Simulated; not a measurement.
# HfSc2N2: from a guess to a relaxed structure, part 2 of 3

The task: take a trial cell of HfSc2N2 to zero force and stress.

DFT PBE, scalar-relativistic, plane waves, PAW.

## 4. Spin check on a coarse mesh

The input, input.yaml:

```yaml
crystal:
  lattice:
    - [-1.7844503656, 1.7844503656, 5.3140392139]
    - [1.7844503656, -1.7844503656, 5.3140392139]
    - [1.7844503656, 1.7844503656, -5.3140392139]
  atoms:
    - { symbol: Hf, position: [0.0, 0.0, 0.0] }
    - { symbol: Sc, position: [0.75, 0.25, 0.5], spin: 1.0 }
    - { symbol: Sc, position: [0.25, 0.75, 0.5], spin: 1.0 }
    - { symbol: "N", position: [0.3770094191, 0.3770094191, 0.0] }
    - { symbol: "N", position: [0.6229905809, 0.6229905809, 0.0] }
basis:
  ecutwfc: 420
kpoints:
  mp_grid: { grid: [6, 6, 6] }
hamiltonian:
  xc: pbe
scf:
  occupations: { method: gaussian, width: 0.1 }
  lower_state_search: "off"
output:
  forces: true
  stress: true
  eigenvalues: true
  populations: true
magnetization:
  spin_polarized: true
```

On the command line:

```console
$ dft run input.yaml --threads 1 --pin off --max-ram 2560MiB --backend cpu --events-out ev --progress --plain --runs-dir out
```

The log of the run (excerpt; [...] marks lines left out):

```text
[...]
SCF converged after 17 iterations
Magnetization: 0.0000 μB (29.0000 up, 29.0000 down)
Absolute magnetization: 0.0000 μB (∫|ρ↑−ρ↓|, with the PAW one-centre terms)
Spin contamination: 0.0000 ħ² per cell (⟨S²⟩ above its minimum at these occupations)
[...]
        0.000000       0.030663      -0.000000
        0.000000      -0.000000       0.254937
  P = ⅓ Tr σ = 0.1054 GPa (1.054 kbar)
--- Band table (eV; the first three rows and the last of 60) ---
[...]
--- Löwdin populations: 5 sites ---
  site symbol       q [e]    m [muB]
     0     Hf     25.2810    -0.0000
     1     Sc     10.5352     0.0000
     2     Sc     10.5352     0.0000
     3      N      5.7117     0.0000
     4      N      5.7117     0.0000
  spilling = 0.003883 (of n_electrons = 58.000000)
```

Run time: 14 s. Hardware: 1 thread of Arm Neoverse V2, shared host; peak memory 0.41 GiB.

Per atom:

```tsv
atom	Löwdin electrons
Hf1	25.28
Sc2	10.54
Sc3	10.54
N4	5.71
N5	5.71
```

The Löwdin counts miss 0.23 of the 58 electrons, which the atomic orbitals do not span, so they are no charges.

The same cell is solved with trial moments on Sc. The largest site moment that stays is 0.00 μB and the cell's total 0.00 μB. The workflow keeps spin only above 0.25 μB on a site, so the next run goes without spin.

## 5. Full relaxation

The end of the coarse run is made exact in the group found at a tolerance of 0.06 Å and reduced to its primitive cell.

The input, input.yaml:

```yaml
crystal:
  lattice:
    - [-1.7844503656, 1.7844503656, 5.3140392139]
    - [1.7844503656, -1.7844503656, 5.3140392139]
    - [1.7844503656, 1.7844503656, -5.3140392139]
  atoms:
    - { symbol: Hf, position: [0.0, 0.0, 0.0] }
    - { symbol: Sc, position: [0.75, 0.25, 0.5] }
    - { symbol: Sc, position: [0.25, 0.75, 0.5] }
    - { symbol: "N", position: [0.3770094191, 0.3770094191, 0.0] }
    - { symbol: "N", position: [0.6229905809, 0.6229905809, 0.0] }
basis:
  ecutwfc: 420
kpoints:
  mp_grid: { grid: [14, 14, 14] }
hamiltonian:
  xc: pbe
scf:
  occupations: { method: gaussian, width: 0.1 }
output:
  forces: true
  stress: true
  eigenvalues: true
  write_density: true
  write_potential: true
  elf: true
  volumetric_format: npy
relax:
  adjacent_minimum: "off"
  f_tol: 0.01
  max_steps: 80
  cell: { stress_tol: 0.05 }
```

On the command line:

```console
$ dft run input.yaml --threads 1 --pin off --max-ram 2560MiB --backend cpu --events-out ev --progress --plain --runs-dir out
```

The log of the run:

```text
Warning: RAYON_NUM_THREADS=1 ignored (pool sized by the plan → 1); use --threads N
Engine: dft, aarch64-unknown-linux-gnu
Pseudopotentials: kind: paw
Pseudopotential: Hf, paw, valence charge 26, recommended cutoff 420 eV (normal), Hf.paw
Pseudopotential: Sc, paw, valence charge 11, recommended cutoff 420 eV (normal), Sc.paw
Pseudopotential: N, paw, valence charge 5, recommended cutoff 420 eV (normal), N.paw
Functional definition: PBE
  parameter kappa = 0.804
  parameter beta = 0.06672455060314922
  exchange = pbe_x(kappa = kappa, mu = beta*pi^2/3)
  correlation = pbe_c(beta = beta)
Crystal: 5 atoms, lattice volume = 67.685 Å³
Basis set: ecut = 420 eV, 1297 PW (Γ), exchange–correlation on 80×80×80 points (8 copies of the dense FFT grid, shifted against one another)
Bands: 35, of which v1, the nominal top of the filled ones, is band 29 counted from 1 (28 counted from 0)
Symmetry: 16 space group operations
Space group: I4/mmm (ITA 139), of the structure as read, at distance tolerance 4.1e-5 Å
k-points: 244 of 2744
Non-local potential: Hf, projectors of the file, l = 0: 3, l = 1: 2, l = 2: 2, l = 3: 3
Non-local potential: Sc, projectors of the file, l = 0: 3, l = 1: 2, l = 2: 3, l = 3: 1
Non-local potential: N, projectors of the file, l = 0: 2, l = 1: 2, l = 2: 1
PAW form: soft (Blöchl's): semilocal exchange-correlation on the pseudo side does not see the compensation charge
PAW one-centre angular grid: Hf, 590 points (default); XC on 64 Gauss nodes
PAW one-centre angular grid: Sc, 590 points (default); XC on 64 Gauss nodes
PAW one-centre angular grid: N, 110 points (default); XC on 64 Gauss nodes
Initial density: superposition of atomic densities (neutral atoms: chi_scale 0, normalization atom), corrected by the library's trained network
Initial wavefunctions: pseudopotential atomic-orbital guess
Functional: x = pbe(κ = 0.804, μ = 0.2195149727645171), c = pbe(β = 0.06672455060314922)
SCF iter   1: F=—  HF=-20761.839926 eV  |F-HF|=—  |Δ(HF+E_count)|=         —  Δρ=8.10e-3  dr2=2.12e-2  ethr=1.77e-3  ⟨swp⟩=4.3  Hψ=27482  notcnv=0
preconditioner: auto → Kerker (q_TF=auto, 2.659 Å⁻¹)  [metal: Δε(μ)=0.004 eV  Ē_g=17.324 eV  σ=0.100 eV  W_gap=0.02  n_scr=24 (ndim 8)  ℏωp=32.5 eV  f_vac=0.000  D(μ)=2.66/eV (n_scr^D=24)]
SCF iter   2: F=—  HF=-20761.838044 eV  |F-HF|=—  |Δ(HF+E_count)|=   1.88e-3  Δρ=4.45e-3  dr2=6.02e-3  ethr=3.65e-5  ⟨swp⟩=1.6  Hψ=10893  notcnv=0
SCF iter   3: F=—  HF=-20761.838218 eV  |F-HF|=—  |Δ(HF+E_count)|=   1.74e-4  Δρ=1.31e-3  dr2=1.50e-3  ethr=1.04e-5  ⟨swp⟩=2.6  Hψ=14352  notcnv=0
SCF iter   4: F=—  HF=-20761.837951 eV  |F-HF|=—  |Δ(HF+E_count)|=   2.67e-4  Δρ=4.12e-4  dr2=1.17e-4  ethr=2.58e-6  ⟨swp⟩=2.0  Hψ=12089  notcnv=0
SCF iter   5: F=—  HF=-20761.837955 eV  |F-HF|=—  |Δ(HF+E_count)|=   4.05e-6  Δρ=1.72e-4  dr2=1.85e-5  ethr=2.01e-7  ⟨swp⟩=2.0  Hψ=11937  notcnv=0
SCF iter   6: F=—  HF=-20761.837948 eV  |F-HF|=—  |Δ(HF+E_count)|=   7.10e-6  Δρ=7.30e-5  dr2=5.83e-6  ethr=3.18e-8  ⟨swp⟩=2.0  Hψ=14641  notcnv=0
SCF iter   7: F=—  HF=-20761.837948 eV  |F-HF|=—  |Δ(HF+E_count)|=   4.53e-7  Δρ=2.68e-5  dr2=3.40e-7  ethr=1.00e-8  ⟨swp⟩=2.0  Hψ=10204  notcnv=0
SCF iter   8: F=-20761.837948 eV  HF=-20761.837948 eV  |F-HF|=4.58e-9  |Δ(HF+E_count)|=   9.87e-8  Δρ=5.15e-6  dr2=1.77e-8  ethr=1.72e-10  ⟨swp⟩=11.6  Hψ=54569  notcnv=0
SCF 1 converged in 8 iterations: F = -20761.837948 eV  dr2 = 1.77e-8
relax step   1: F+E_penalty+E_count = -20761.83794772 eV  Δ(F+E_penalty+E_count) = +0.000e0 eV  max|allowed force component| = 4.835e-4 eV/Å  Δτ_max = 0.0000 Å  P = +0.106 GPa  Ω = 67.685 Å³  (8 SCF iters, dr2 threshold 1.00e-7 eV, accepted)
Crystal: 5 atoms, lattice volume = 68.039 Å³
Initial density: handed on by an earlier stage of this run
Initial wavefunctions: those handed on with the density
iter 1 solved again at ethr=7.78e-6 eV; its pass at ethr=3.10e-3 eV (dr2=4.51e-3 eV) is discarded
SCF iter   1: F=—  HF=-20761.836027 eV  |F-HF|=—  |Δ(HF+E_count)|=         —  Δρ=1.44e-3  dr2=4.74e-3  ethr=7.78e-6  ⟨swp⟩=2.0  Hψ=42427  notcnv=0
preconditioner: auto → Kerker (q_TF=auto, 2.657 Å⁻¹)  [metal: Δε(μ)=0.016 eV  Ē_g=17.321 eV  σ=0.100 eV  W_gap=0.09  n_scr=24 (ndim 8)  ℏωp=32.5 eV  f_vac=0.000  D(μ)=2.85/eV (n_scr^D=24)]
SCF iter   2: F=—  HF=-20761.835477 eV  |F-HF|=—  |Δ(HF+E_count)|=   5.50e-4  Δρ=7.51e-4  dr2=9.00e-4  ethr=7.78e-6  ⟨swp⟩=1.8  Hψ=9128  notcnv=0
SCF iter   3: F=—  HF=-20761.835299 eV  |F-HF|=—  |Δ(HF+E_count)|=   1.78e-4  Δρ=3.68e-4  dr2=3.01e-4  ethr=1.55e-6  ⟨swp⟩=2.0  Hψ=11527  notcnv=0
SCF iter   4: F=—  HF=-20761.835232 eV  |F-HF|=—  |Δ(HF+E_count)|=   6.70e-5  Δρ=1.64e-4  dr2=2.65e-5  ethr=5.19e-7  ⟨swp⟩=2.0  Hψ=12114  notcnv=0
SCF iter   5: F=—  HF=-20761.835224 eV  |F-HF|=—  |Δ(HF+E_count)|=   8.22e-6  Δρ=8.33e-5  dr2=4.08e-6  ethr=4.57e-8  ⟨swp⟩=2.0  Hψ=14531  notcnv=0
SCF iter   6: F=—  HF=-20761.835223 eV  |F-HF|=—  |Δ(HF+E_count)|=   4.26e-7  Δρ=4.03e-5  dr2=1.11e-6  ethr=7.04e-9  ⟨swp⟩=2.0  Hψ=12495  notcnv=0
SCF iter   7: F=-20761.835223 eV  HF=-20761.835224 eV  |F-HF|=1.34e-8  |Δ(HF+E_count)|=   5.21e-8  Δρ=1.34e-5  dr2=1.19e-7  ethr=8.62e-10  ⟨swp⟩=9.2  Hψ=64969  notcnv=0
SCF 2 converged in 7 iterations: F = -20761.835223 eV  dr2 = 1.19e-7
  Residual-converged pass: ⟨swp⟩=1.0  Hψ=9519  notcnv=0  max |occ|·‖R‖ = 7.1e-9 eV (tolerance 1.0e-8 eV)  dr2=1.19e-7  dr2_onsite=3.12e-8  max |Δocc| = 3.6e-10
relax step   2: F+E_penalty+E_count = -20761.83522349 eV  Δ(F+E_penalty+E_count) = +2.724e-3 eV  max|allowed force component| = 7.969e-2 eV/Å  Δτ_max = 0.0065 Å  P = -0.513 GPa  Ω = 68.039 Å³  energy of the carried Pulay correction = -6.897e-4 eV  (7 SCF iters, dr2 threshold 5.00e-7 eV, rejected (line search))
Crystal: 5 atoms, lattice volume = 67.750 Å³
iter 1 solved again at ethr=5.00e-6 eV; its pass at ethr=3.10e-3 eV (dr2=2.90e-3 eV) is discarded
SCF iter   1: F=—  HF=-20761.838609 eV  |F-HF|=—  |Δ(HF+E_count)|=         —  Δρ=1.14e-3  dr2=2.98e-3  ethr=5.00e-6  ⟨swp⟩=2.0  Hψ=41456  notcnv=0
preconditioner: auto → Kerker (q_TF=auto, 2.659 Å⁻¹)  [metal: Δε(μ)=0.009 eV  Ē_g=17.315 eV  σ=0.100 eV  W_gap=0.05  n_scr=24 (ndim 8)  ℏωp=32.5 eV  f_vac=0.000  D(μ)=2.72/eV (n_scr^D=24)]
SCF iter   2: F=—  HF=-20761.838266 eV  |F-HF|=—  |Δ(HF+E_count)|=   3.43e-4  Δρ=5.82e-4  dr2=5.46e-4  ethr=5.00e-6  ⟨swp⟩=2.0  Hψ=9252  notcnv=0
SCF iter   3: F=—  HF=-20761.838159 eV  |F-HF|=—  |Δ(HF+E_count)|=   1.07e-4  Δρ=2.91e-4  dr2=1.88e-4  ethr=9.41e-7  ⟨swp⟩=2.0  Hψ=11469  notcnv=0
SCF iter   4: F=—  HF=-20761.838116 eV  |F-HF|=—  |Δ(HF+E_count)|=   4.30e-5  Δρ=1.31e-4  dr2=1.67e-5  ethr=3.24e-7  ⟨swp⟩=2.0  Hψ=11838  notcnv=0
SCF iter   5: F=—  HF=-20761.838113 eV  |F-HF|=—  |Δ(HF+E_count)|=   3.21e-6  Δρ=6.22e-5  dr2=2.31e-6  ethr=2.88e-8  ⟨swp⟩=2.0  Hψ=14820  notcnv=0
SCF iter   6: F=—  HF=-20761.838112 eV  |F-HF|=—  |Δ(HF+E_count)|=   8.58e-7  Δρ=3.07e-5  dr2=6.21e-7  ethr=3.98e-9  ⟨swp⟩=2.0  Hψ=12500  notcnv=0
SCF iter   7: F=—  HF=-20761.838112 eV  |F-HF|=—  |Δ(HF+E_count)|=   3.47e-8  Δρ=1.04e-5  dr2=7.22e-8  ethr=1.07e-9  ⟨swp⟩=2.0  Hψ=15545  notcnv=0
SCF iter   8: F=—  HF=-20761.838112 eV  |F-HF|=—  |Δ(HF+E_count)|=   1.82e-8  Δρ=2.55e-6  dr2=8.10e-9  ethr=1.24e-10  ⟨swp⟩=2.0  Hψ=14209  notcnv=0
SCF iter   9: F=—  HF=-20761.838112 eV  |F-HF|=—  |Δ(HF+E_count)|=  5.75e-10  Δρ=6.12e-7  dr2=2.77e-10  ethr=1.40e-11  ⟨swp⟩=2.0  Hψ=15643  notcnv=0
SCF iter  10: F=—  HF=-20761.838112 eV  |F-HF|=—  |Δ(HF+E_count)|=  1.46e-11  Δρ=2.20e-7  dr2=5.67e-11  ethr=1.00e-12  ⟨swp⟩=5.4  Hψ=38574  notcnv=0
SCF iter  11: F=-20761.838112 eV  HF=-20761.838112 eV  |F-HF|=0.00e0  |Δ(HF+E_count)|=  7.28e-12  Δρ=5.19e-8  dr2=1.73e-12  ethr=1.00e-12  ⟨swp⟩=5.1  Hψ=36595  notcnv=0
SCF 3 converged in 11 iterations: F = -20761.838112 eV  dr2 = 1.73e-12
relax step   3: F+E_penalty+E_count = -20761.83811214 eV  Δ(F+E_penalty+E_count) = -1.644e-4 eV  max|allowed force component| = 1.533e-2 eV/Å  Δτ_max = 0.0009 Å  P = -0.046 GPa  Ω = 67.750 Å³  energy of the carried Pulay correction = -1.293e-4 eV  (11 SCF iters, accepted)
[... 10 lines left out ...]
relax step   4: F+E_penalty+E_count = -20761.83811773 eV  Δ(F+E_penalty+E_count) = -5.594e-6 eV  max|allowed force component| = 2.144e-2 eV/Å  Δτ_max = 0.0032 Å  P = -0.197 GPa  Ω = 67.747 Å³  energy of the carried Pulay correction = -1.251e-4 eV  (6 SCF iters, dr2 threshold 1.73e-8 eV, accepted)
[... 8 lines left out ...]
relax step   5: F+E_penalty+E_count = -20761.83826029 eV  Δ(F+E_penalty+E_count) = -1.426e-4 eV  max|allowed force component| = 1.110e-3 eV/Å  Δτ_max = 0.0011 Å  P = -0.062 GPa  Ω = 67.703 Å³  energy of the carried Pulay correction = -4.271e-5 eV  (4 SCF iters, dr2 threshold 1.16e-7 eV, accepted)
[... 10 lines left out ...]
relax step   6: F+E_penalty+E_count = -20761.83835127 eV  Δ(F+E_penalty+E_count) = -9.098e-5 eV  max|allowed force component| = 6.225e-5 eV/Å  Δτ_max = 0.0005 Å  P = -0.001 GPa  Ω = 67.660 Å³  energy of the carried Pulay correction = +3.902e-5 eV  (6 SCF iters, dr2 threshold 1.26e-8 eV, accepted)
Initial wavefunctions: pseudopotential atomic-orbital guess (no wavefunctions were taken with the density)
iter 1 solved again at ethr=3.52e-8 eV; its pass at ethr=3.10e-3 eV (dr2=2.04e-5 eV) is discarded
SCF iter   1: F=—  HF=-20761.838313 eV  |F-HF|=—  |Δ(HF+E_count)|=         —  Δρ=1.19e-5  dr2=1.47e-8  ethr=3.52e-8  ⟨swp⟩=3.2  Hψ=50632  notcnv=0
preconditioner: auto → Kerker (q_TF=auto, 2.659 Å⁻¹)  [metal: Δε(μ)=0.005 eV  Ē_g=17.323 eV  σ=0.100 eV  W_gap=0.03  n_scr=24 (ndim 8)  ℏωp=32.6 eV  f_vac=0.000  D(μ)=2.75/eV (n_scr^D=24)]
SCF iter   2: F=—  HF=-20761.838309 eV  |F-HF|=—  |Δ(HF+E_count)|=   4.12e-6  Δρ=6.25e-6  dr2=3.80e-9  ethr=2.53e-11  ⟨swp⟩=2.4  Hψ=16174  notcnv=0
SCF iter   3: F=—  HF=-20761.838309 eV  |F-HF|=—  |Δ(HF+E_count)|=   1.18e-8  Δρ=3.10e-6  dr2=9.33e-10  ethr=6.55e-12  ⟨swp⟩=2.0  Hψ=12474  notcnv=0
SCF iter   4: F=—  HF=-20761.838309 eV  |F-HF|=—  |Δ(HF+E_count)|=   4.11e-9  Δρ=3.50e-7  dr2=1.34e-10  ethr=1.61e-12  ⟨swp⟩=2.0  Hψ=15649  notcnv=0
SCF iter   5: F=-20761.838309 eV  HF=-20761.838309 eV  |F-HF|=7.28e-12  |Δ(HF+E_count)|=  7.28e-12  Δρ=2.05e-7  dr2=2.97e-11  ethr=1.00e-12  ⟨swp⟩=5.7  Hψ=39244  notcnv=0
SCF 7 converged in 5 iterations: F = -20761.838309 eV  dr2 = 2.97e-11
relax step   7: F+E_penalty+E_count = -20761.83830932 eV  Δ(F+E_penalty+E_count) = +4.194e-5 eV  max|allowed force component| = 3.965e-5 eV/Å  Δτ_max = 0.0000 Å  P = -0.001 GPa  Ω = 67.660 Å³  stress off target by 9.37e-3 GPa  SCF on the basis re-selected at this cell (its energy is not comparable with the rows above)  (5 SCF iters)
basis re-selected at this cell: Δ(F+E_penalty+E_count) = +4.194e-5 eV, ΔP = -0.001 GPa vs the last step (what re-selecting the basis moved, of the pressure what is left beyond the Pulay correction that the steps carried, after the strain that the cell walked since its last selection, with what the two solves' SCF thresholds leave and, on support functions, any second-order correction that the steps lacked; it is no measure of the basis error at this ecutwfc). This SCF's stress stands 9.37e-3 GPa from its target on what of the cell is left free (relax.cell.stress_tol is 5.00e-2 GPa) and its largest allowed force component is 3.96e-5 eV/Å (relax.f_tol is 1.00e-2 eV/Å): within both
SCF converged after 5 iterations
Free energy (F): -20761.838309 eV
Harris-Foulkes:  -20761.838309 eV  (|F-HF|=7.28e-12)
Internal energy: -20761.824568 eV  (E = F + TS)
E sigma→0 (E₀):  -20761.831439 eV
Entropy (-TS):   -0.013741 eV (-2.748 meV/atom)
Fermi energy:    16.113590 eV
--- Per-component energies (eV) ---
  E_band       = -204.589525
  E_kinetic    = 1210.259573
  E_local      = -7142.384583  (includes V_loc(G=0)·N_el)
  E_nonlocal   = -985.121635
  E_hartree    = 3117.906287
  E_xc         = -630.777587
  E_vxc        = -680.211032  (∫ρ·V_xc dr)
  E_paw        = -9091.297401  (= ΣΔE_a)
  E_vpaw       = 1157.055365  (= ΣTr[D̂ρ^β])
  E_aug_tail   = 0.000194  (compensation charges beyond the density's cutoff)
  E_ewald      = -7240.409417
  E_smearing   = -0.013741  (= −TS)
  E_closure    = -0.000000  (closes the sum)
  Σ components = -20761.838309   (vs F -20761.838309, Δ=0.00e0)
--- Forces (eV/Å), atoms counted from 1 ---
  atom   1  Hf     0.00000000     0.00000000    -0.00000000
  atom   2  Sc     0.00000000     0.00000000     0.00000000
  atom   3  Sc     0.00000000     0.00000000     0.00000000
  atom   4  N      0.00000000     0.00000000     0.00003965
  atom   5  N      0.00000000     0.00000000    -0.00003965
  max |Σ_I F_I| component: 3.92e-18 eV/Å
--- Stress (GPa, compression-positive) ---
       -0.006865      -0.000000      -0.000000
       -0.000000      -0.006865      -0.000000
        0.000000       0.000000       0.009368
  P = ⅓ Tr σ = -0.0015 GPa (-0.015 kbar)
--- Band table (eV; the first three rows and the last of 244) ---
  k-point 0: bands = ["-47.1806", "-32.9850", "-32.2895", "-15.7728", "-15.7728", "-15.6673", "-12.2677", "-12.2677", "-11.6724", "-11.0342", "-10.6313", "-10.6313", "1.1022", "2.3274", "2.8118", "2.8118", "2.8154", "2.8219", "2.8634", "2.8634", "2.9118", "10.1562", "11.8087", "11.8806", "11.8806", "13.1991", "13.1991", "14.4229", "14.8995", "15.0978", "16.9212", "17.7100", "18.1922", "18.2097", "18.2097"]
  k-point 1: bands = ["-47.1803", "-32.9678", "-32.3067", "-15.7789", "-15.7785", "-15.6652", "-12.2906", "-12.1835", "-11.6551", "-11.0485", "-10.7455", "-10.6215", "1.1607", "2.3360", "2.8120", "2.8121", "2.8151", "2.8225", "2.8630", "2.8630", "2.9093", "10.2640", "11.5473", "11.8856", "11.9088", "13.0675", "13.2520", "14.8604", "15.0588", "15.2567", "17.0440", "17.4125", "17.8139", "18.1258", "18.1863"]
  k-point 2: bands = ["-47.1792", "-32.9192", "-32.3544", "-15.7957", "-15.7944", "-15.6593", "-12.3530", "-11.9444", "-11.6069", "-11.0881", "-11.0574", "-10.5941", "1.3132", "2.3570", "2.8124", "2.8131", "2.8161", "2.8242", "2.8621", "2.8621", "2.9031", "10.5027", "11.0409", "11.9075", "12.2079", "12.7167", "13.3403", "15.3644", "15.5167", "15.9491", "16.8360", "17.0749", "17.4502", "17.9914", "18.0446"]
  k-point 243: bands = ["-47.1806", "-32.9853", "-32.2895", "-15.7739", "-15.7739", "-15.6480", "-12.2653", "-12.2653", "-11.7101", "-11.0335", "-10.6316", "-10.6316", "1.5970", "1.8650", "2.8118", "2.8118", "2.8153", "2.8232", "2.8643", "2.8643", "2.8867", "9.7590", "11.7691", "11.7691", "12.4323", "13.1610", "13.1610", "14.4510", "14.5051", "15.1416", "17.2181", "17.5223", "18.4865", "18.6772", "19.0091"]
--- Relaxed structure (6 steps of the walk, 5 accepted, 1 SCFs on fresh bases) ---
  F+E_penalty+E_count = -20761.83830932 eV   max|allowed force component| = 3.965e-5 eV/Å   (the final SCF, on the basis selected at the relaxed cell)
  cell:  # Å, volume = 67.6600 Å³
    - [-1.782129308294024, 1.782129308294024, 5.3259045372440665]
    - [1.782129308294024, -1.782129308294024, 5.3259045372440665]
    - [1.782129308294024, 1.782129308294024, -5.3259045372440665]
  atoms:
    - { symbol: Hf, position: [6.120780044205599e-21, 6.120780044205593e-21, -7.504401300657561e-36] }
    - { symbol: Sc, position: [0.75, 0.24999999999999994, 0.49999999999999994] }
    - { symbol: Sc, position: [0.24999999999999994, 0.75, 0.49999999999999994] }
    - { symbol: N, position: [0.3771682027715706, 0.3771682027715706, -3.2102453513872507e-37] }
    - { symbol: N, position: [0.6228317972284293, 0.6228317972284293, 8.52446871016733e-36] }
```

It took 4.2 min on 1 thread of Arm Neoverse V2, shared host; peak memory 0.73 GiB.

Relaxation path:

| step | E - E(step 1) (eV/cell) | largest force component (eV/Å) | pressure (GPa) | volume (Å³) |
| --- | --- | --- | --- | --- |
| 1 | 0.0000 | 0.0005 | 0.11 | 67.69 |
| 2 | 0.0027 | 0.0797 | -0.51 | 68.04 |
| 3 | -0.0002 | 0.0153 | -0.05 | 67.75 |
| 4 | -0.0002 | 0.0214 | -0.20 | 67.75 |
| 5 | -0.0003 | 0.0011 | -0.06 | 67.70 |
| 6 | -0.0004 | 0.0001 | 0.00 | 67.66 |
| 7 | -0.0004 | 0.0000 | 0.00 | 67.66 |

Step 1 is the start. Step 7 repeats the geometry before it on a plane-wave basis chosen anew for that cell, so its energy need not be comparable with the rows above. Step 2 was tried and not accepted.

Lengths and angles in the start's conventional setting:

|  | before | after | change |
| --- | --- | --- | --- |
| a (Å) | 3.569 | 3.564 | -0.1 % |
| b (Å) | 3.569 | 3.564 | -0.1 % |
| c (Å) | 10.628 | 10.652 | +0.2 % |
| volume (Å³/atom) | 13.54 | 13.53 | 0.0 % |
| shortest distance (Å) | 2.237 | 2.238 | 0.0 % |
| space group (0.01 Å) | I4/mmm | I4/mmm | same |

Forces and stress were held to the start's 16 operations: a distortion of lower symmetry was not tested.

Axes a, b and c in the maps are those of this run's conventional cell (a, b, c = 3.564, 3.564, 10.652 Å).

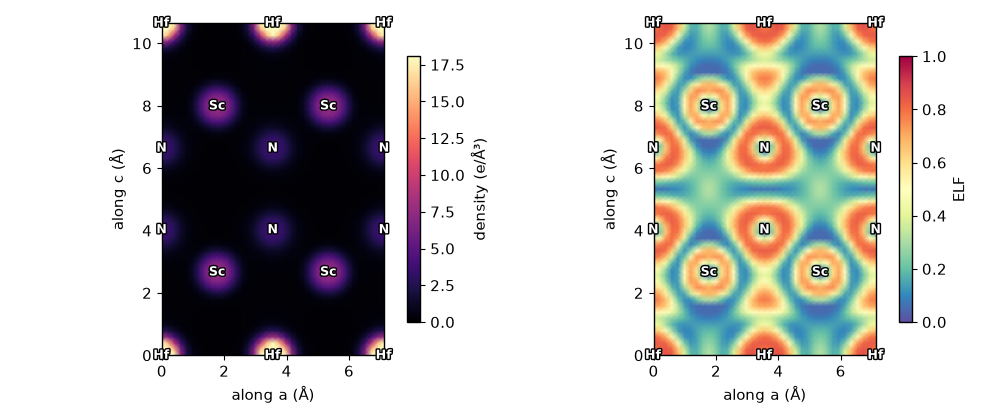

Density (left) and ELF (right) in a lattice plane of the grid's cell (edges 3.56 and 10.65 Å, at 0.000 of the third edge), which holds Hf and Sc and N. Only atoms in the plane are labelled; the density scale stops at 18.07 e/Å³. Both are smooth fields of the valence electrons: close to the nuclei they are not physical.

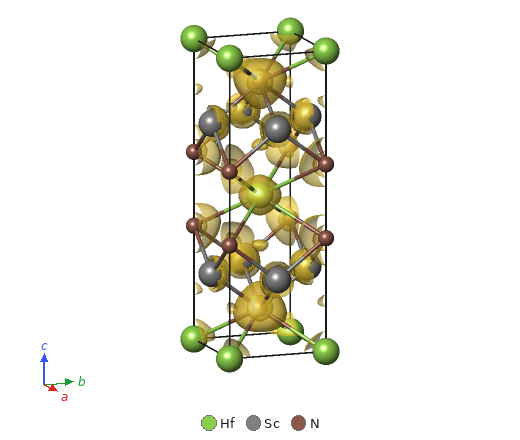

Surface of ELF = 0.72, drawn in one cell.

Outside the cores ELF peaks at 0.83 in the shell around N, 0.7 Å from N; 0.78 between the atoms, 1.8 Å from Hf.

[end of part 2 of 3]
